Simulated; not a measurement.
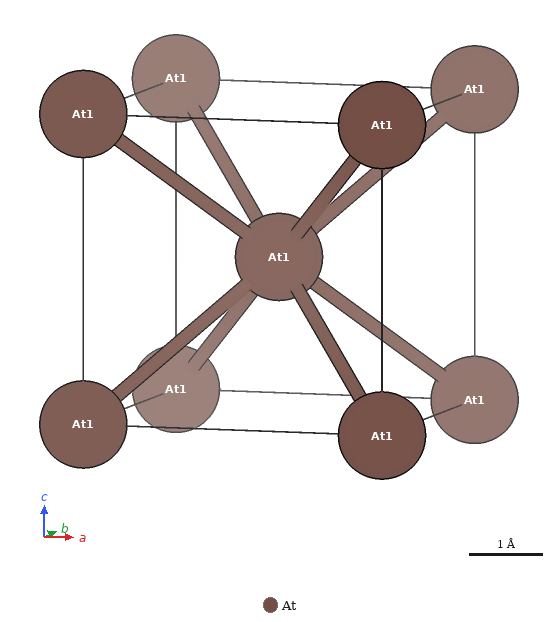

The structure (ball-and-stick view of the cell 2 times as large as that of the calculation, set on its symmetry axes, seen slightly off an axis; atoms are numbered from 1 in the order of the input). Near neighbours in the crystal (not all of them lie inside the picture): At has 8 At at 3.73 Å.

## What a change does: single-point calculation on At

System: At (1 atom in the cell).
Method of the first run: DFT PBE, scalar-relativistic, plane waves, PAW, no spin polarisation.

The structure was made by a generator; it need not be a known phase. Text and figures count atoms from 1; the logs count them from 0 in places.

## The input, the first run
```yaml
crystal:
  lattice:
    - [-2.1527669248, 2.1527669248, 2.1527669248]
    - [2.1527669248, -2.1527669248, 2.1527669248]
    - [2.1527669248, 2.1527669248, -2.1527669248]
  atoms:
    - { symbol: At, position: [0.0, 0.0, 0.0] }
basis:
  ecutwfc: 600
  ecutrho_ratio: 5
kpoints:
  mp_grid: { grid: [14, 14, 14] }
hamiltonian:
  xc: pbe
scf:
  occupations: { method: gaussian, width: 0.05 }
output:
  forces: true
  stress: true
  eigenvalues: true
```

Command:
```bash
dft run input.yaml --threads 2 --pin off --max-ram 3072MiB --backend cpu --events-out ev --progress --plain --runs-dir out
```

Hardware: 2 threads of AMD EPYC (Zen 3), 32 GiB of memory available, shared host.

## Output, shortened to warnings, some set-up lines, iterations and results (the first run)
```
Warning: basis.ecutwfc = 600 eV is below the records' recommended 620 eV, and the density's cutoff is lower with it unless basis.ecutrho_ratio is high enough to keep the records' density cutoff: compare with a run at a higher cutoff
Basis set: ecut = 600 eV, 1289 PW (Γ), exchange–correlation on 72×72×72 points (8 copies of the dense FFT grid, shifted against one another)
Symmetry: 48 space group operations
k-points: 104 of 2744
Initial density: superposition of atomic densities (chi_scale 0.1, normalization cell)
[...]
SCF iter   1: F=—  HF=-17754.282514 eV  |F-HF|=—  |Δ(HF+E_count)|=         —  Δρ=4.96e-3  dr2=1.22e-2  ethr=3.10e-3  ⟨swp⟩=5.4  Hψ=9427  notcnv=0
SCF iter   2: F=—  HF=-17754.283362 eV  |F-HF|=—  |Δ(HF+E_count)|=   8.48e-4  Δρ=3.47e-3  dr2=6.22e-3  ethr=4.89e-5  ⟨swp⟩=1.7  Hψ=2796  notcnv=0  defer=7
SCF iter   3: F=—  HF=-17754.283673 eV  |F-HF|=—  |Δ(HF+E_count)|=   3.11e-4  Δρ=5.87e-4  dr2=1.84e-4  ethr=2.49e-5  ⟨swp⟩=2.0  Hψ=2528  notcnv=0  defer=7
SCF iter   4: F=—  HF=-17754.283755 eV  |F-HF|=—  |Δ(HF+E_count)|=   8.14e-5  Δρ=9.82e-5  dr2=4.06e-6  ethr=7.35e-7  ⟨swp⟩=2.6  Hψ=2507  notcnv=0  defer=7
SCF iter   5: F=—  HF=-17754.283762 eV  |F-HF|=—  |Δ(HF+E_count)|=   6.88e-6  Δρ=3.18e-5  dr2=4.57e-7  ethr=1.62e-8  ⟨swp⟩=2.0  Hψ=2320  notcnv=0  defer=7
SCF iter   6: F=-17754.283762 eV  HF=-17754.283762 eV  |F-HF|=2.24e-8  |Δ(HF+E_count)|=   5.91e-7  Δρ=1.07e-5  dr2=3.64e-8  ethr=4.00e-10  ⟨swp⟩=8.1  Hψ=9640  notcnv=0
SCF 1 converged in 6 iterations: F = -17754.283762 eV  dr2 = 3.64e-8
SCF converged after 6 iterations
Free energy (F): -17754.283762 eV
Harris-Foulkes:  -17754.283762 eV  (|F-HF|=2.24e-8)
Internal energy: -17754.279550 eV  (E = F + TS)
E sigma→0 (E₀):  -17754.281656 eV
Entropy (-TS):   -0.004212 eV (-4.212 meV/atom)
Fermi energy:    9.376437 eV
--- Per-component energies (eV) ---
  E_band       = -1183.868621
  E_kinetic    = 873.239577
  E_local      = -7871.467995  (includes V_loc(G=0)·N_el)
  E_nonlocal   = 2007.819684
  E_hartree    = 2513.272571
  E_xc         = -258.629099
  E_vxc        = -302.670151  (∫ρ·V_xc dr)
  E_paw        = -11215.002774  (= ΣΔE_a)
  E_vpaw       = -917.347541  (= ΣTr[D̂ρ^β])
  E_aug_tail   = -0.000054  (compensation charges beyond the density's cutoff)
  E_ewald      = -3803.511460
  E_smearing   = -0.004212  (= −TS)
  E_closure    = 0.000000  (closes the sum)
  Σ components = -17754.283762   (vs F -17754.283762, Δ=0.00e0)
--- Forces (eV/Å), atoms counted from 1 ---
  atom   1  At     0.00000000    -0.00000000    -0.00000000
  max |Σ_I F_I| component: 1.08e-30 eV/Å
--- Stress (GPa, compression-positive) ---
        0.000526       0.000000       0.000000
       -0.000000       0.000526       0.000000
        0.000000      -0.000000       0.000526
  P = ⅓ Tr σ = 0.0005 GPa (0.005 kbar)
```

For the second run the input was changed thus:
```diff
+  mixing: { algorithm: anderson, beta: 0.005, ndim: 1 }
+  max_iter: 100
-  eigenvalues: true
```

Predict how the results change.

Both reach the same energy, so the change doesn't alter the result. The SCF takes 36 iterations against 6.

## Output, shortened to warnings, some set-up lines, iterations and results (the second run)
```
Warning: basis.ecutwfc = 600 eV is below the records' recommended 620 eV, and the density's cutoff is lower with it unless basis.ecutrho_ratio is high enough to keep the records' density cutoff: compare with a run at a higher cutoff
Basis set: ecut = 600 eV, 1289 PW (Γ), exchange–correlation on 72×72×72 points (8 copies of the dense FFT grid, shifted against one another)
Symmetry: 48 space group operations
k-points: 104 of 2744
Initial density: superposition of atomic densities (chi_scale 0.1, normalization cell)
[...]
SCF iter   1: F=—  HF=-17754.282514 eV  |F-HF|=—  |Δ(HF+E_count)|=         —  Δρ=4.96e-3  dr2=1.22e-2  ethr=3.10e-3  ⟨swp⟩=5.4  Hψ=9427  notcnv=0
SCF iter   2: F=—  HF=-17754.283123 eV  |F-HF|=—  |Δ(HF+E_count)|=   6.09e-4  Δρ=4.97e-3  dr2=1.24e-2  ethr=4.89e-5  ⟨swp⟩=1.7  Hψ=2746  notcnv=0  defer=3
SCF iter   3: F=—  HF=-17754.283178 eV  |F-HF|=—  |Δ(HF+E_count)|=   5.55e-5  Δρ=4.95e-3  dr2=1.22e-2  ethr=4.89e-5  ⟨swp⟩=1.0  Hψ=1740  notcnv=0  defer=3
SCF iter   4: F=—  HF=-17754.283188 eV  |F-HF|=—  |Δ(HF+E_count)|=   9.97e-6  Δρ=4.93e-3  dr2=1.22e-2  ethr=4.89e-5  ⟨swp⟩=1.0  Hψ=1740  notcnv=0  defer=3
SCF iter   5: F=—  HF=-17754.283192 eV  |F-HF|=—  |Δ(HF+E_count)|=   4.27e-6  Δρ=4.92e-3  dr2=1.21e-2  ethr=4.88e-5  ⟨swp⟩=1.0  Hψ=1740  notcnv=0  defer=3
[... 27 lines ...]
SCF iter  33: F=—  HF=-17754.284057 eV  |F-HF|=—  |Δ(HF+E_count)|=   7.89e-4  Δρ=1.18e-3  dr2=6.56e-4  ethr=4.00e-6  ⟨swp⟩=4.0  Hψ=17230  notcnv=0
SCF iter  34: F=—  HF=-17754.283764 eV  |F-HF|=—  |Δ(HF+E_count)|=   2.94e-4  Δρ=1.59e-4  dr2=3.89e-6  ethr=2.63e-6  ⟨swp⟩=3.7  Hψ=9994  notcnv=0
SCF iter  35: F=-17754.283762 eV  HF=-17754.283762 eV  |F-HF|=1.71e-10  |Δ(HF+E_count)|=   1.14e-6  Δρ=1.78e-6  dr2=2.44e-10  ethr=4.00e-10  ⟨swp⟩=5.0  Hψ=8464  notcnv=0
SCF iter  36: F=-17754.283762 eV  HF=-17754.283762 eV  |F-HF|=1.82e-10  |Δ(HF+E_count)|=  3.64e-12  Δρ=1.78e-6  dr2=2.43e-10  ethr=1.00e-12  ⟨swp⟩=1.9  Hψ=7182  notcnv=0
SCF 1 converged in 36 iterations: F = -17754.283762 eV  dr2 = 2.43e-10
SCF converged after 36 iterations
Free energy (F): -17754.283762 eV
Harris-Foulkes:  -17754.283762 eV  (|F-HF|=1.82e-10)
Internal energy: -17754.279550 eV  (E = F + TS)
E sigma→0 (E₀):  -17754.281656 eV
Entropy (-TS):   -0.004212 eV (-4.212 meV/atom)
Fermi energy:    9.376334 eV
--- Per-component energies (eV) ---
  E_band       = -1183.875075
  E_kinetic    = 873.239983
  E_local      = -7871.477368  (includes V_loc(G=0)·N_el)
  E_nonlocal   = 2007.823829
  E_hartree    = 2513.278446
  E_xc         = -258.629036
  E_vxc        = -302.670061  (∫ρ·V_xc dr)
  E_paw        = -11215.003890  (= ΣΔE_a)
  E_vpaw       = -917.348098  (= ΣTr[D̂ρ^β])
  E_aug_tail   = -0.000054  (compensation charges beyond the density's cutoff)
  E_ewald      = -3803.511460
  E_smearing   = -0.004212  (= −TS)
  E_closure    = -0.000000  (closes the sum)
  Σ components = -17754.283762   (vs F -17754.283762, Δ=0.00e0)
--- Forces (eV/Å), atoms counted from 1 ---
  atom   1  At     0.00000000    -0.00000000     0.00000000
  max |Σ_I F_I| component: 1.07e-28 eV/Å
--- Stress (GPa, compression-positive) ---
        0.000494       0.000000       0.000000
       -0.000000       0.000494       0.000000
       -0.000000      -0.000000       0.000494
  P = ⅓ Tr σ = 0.0005 GPa (0.005 kbar)
```

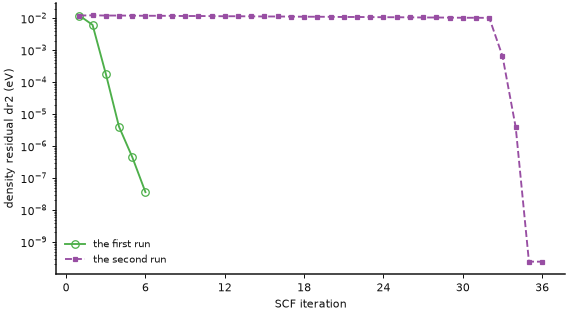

Convergence of the two runs: density residual dr2 against the SCF iteration. The first run takes 6 iterations in all, and the second run takes 36.

## The two runs side by side

| quantity | the first run | the second run |
| --- | --- | --- |
| outcome | converged | converged |
| free energy per atom (eV) | −17754.2838 | −17754.2838 |
| energy per atom, smearing taken to zero (eV) | −17754.2817 | −17754.2817 |
| gap on the mesh (eV) | 0.00 | – |
| pressure (GPa) | 0.00 | 0.00 |
| largest force (eV/Å) | 0.000 | 0.000 |
| SCF iterations | 6 | 36 |
| irreducible k-points | 104 | 104 |
| plane waves at Γ | 1289 | 1289 |
| wall time (shared host) | 1.9 s | 12 s |

For both runs: Warnings: the cutoff is below the recommended one. For the first run: Spin–orbit coupling is left out, which matters for At. For the second run: A setting was made wrong on purpose: mixing far too weak (`scf.mixing`). It hardly changed the energy here: the run converged to that of the sound run within 1 meV per atom.
